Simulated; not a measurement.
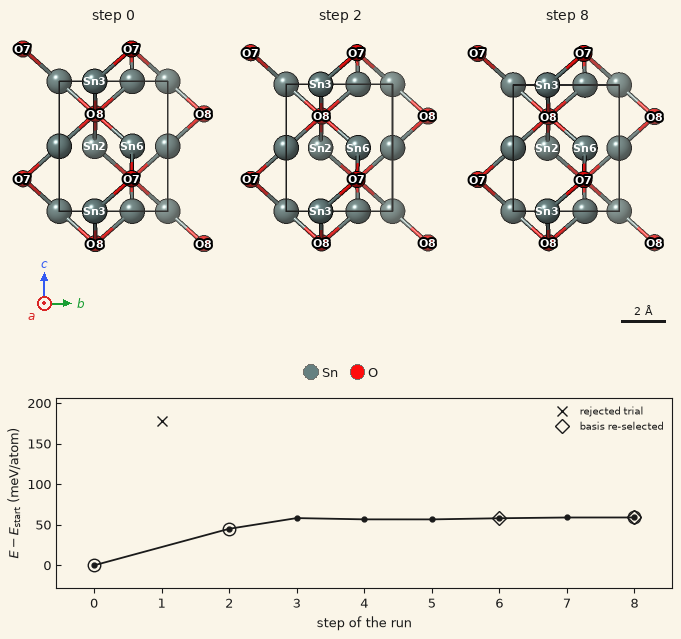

Frames of a relaxation of a crystal of Sn₃O (a generated structure, set up in P6_322), marked on the history of the run. The picture is a ball-and-stick view of the cell of the calculation, seen along the a axis.

Case: relaxed at 10 GPa.

All numbers below come from an electronic-structure code, DFT PBEsol, scalar-relativistic, plane waves, PAW.

The input:
```yaml
crystal:
  lattice:
    - [5.6986080276, 0.0, 0.0]
    - [-2.8493040138, 4.9351393181, 0.0]
    - [0.0, 0.0, 5.8995625873]
  atoms:
    - { symbol: Sn, position: [0.3265951508, 0.0, 0.0] }
    - { symbol: Sn, position: [0.3265951508, 0.3265951508, 0.5] }
    - { symbol: Sn, position: [0.0, 0.3265951508, 0.0] }
    - { symbol: Sn, position: [0.6734048492, 0.0, 0.5] }
    - { symbol: Sn, position: [0.6734048492, 0.6734048492, 0.0] }
    - { symbol: Sn, position: [0.0, 0.6734048492, 0.5] }
    - { symbol: O, position: [0.3333333333, 0.6666666667, 0.25] }
    - { symbol: O, position: [0.6666666667, 0.3333333333, 0.75] }
basis:
  ecutwfc: 420
kpoints:
  mp_grid: { grid: [6, 6, 6] }
hamiltonian:
  xc: pbesol
scf:
  occupations: { method: fermi_dirac, width: 0.15 }
output:
  forces: true
  stress: true
  eigenvalues: true
relax:
  adjacent_minimum: "off"
  f_tol: 0.001
  max_steps: 60
  cell: { stress_tol: 0.02, p_target: 10.0 }
```

Command:
```bash
dft run input.yaml --threads 2 --pin off --max-ram 6144MiB --backend cpu --events-out ev --progress --plain --runs-dir out
```

Q: Describe the path.

A: The largest moves relative to the cell, 0.023 Å, are those of Sn1, Sn2, Sn3, Sn4, Sn5 and Sn6. Sn3 goes along −b. O stays in place. Cell: a = b 5.699 → 5.564 Å (−2.4 %), c 5.900 → 5.737 Å (−2.8 %). Volume −7.3 %. Near-neighbour distances that change, for instance: Sn1–O7 2.420 → 2.369 Å. The space group stays P6_322 (No. 182). After 5 accepted moves (8 points after the start) the energy has risen by 59.1 meV per atom. With the target pressure of 10 GPa, the enthalpy E + pV changes by −35.4 meV per atom. The pressure goes from 2.99 to 10.00 GPa. The line search rejected the trial step at point 1 of the run. The SCF was repeated twice at an unchanged geometry on a basis and grid sized afresh for the cell, which shifted the energy by 1.4 meV per atom at most. From step 0 to 2: Sn atoms move most (0.02 Å), volume −6.3 %, energy +45.1 meV per atom. From step 2 to 8: volume −1.1 %, energy +14.0 meV per atom.

Timing: the PBEsol cell relaxation behind this (8 atoms in its input) took 1.8 min of wall time on 2 threads of virtual AMD Turin (Zen 5), with a peak memory of 0.57 GiB. The host was shared with other jobs. The program was a development build.
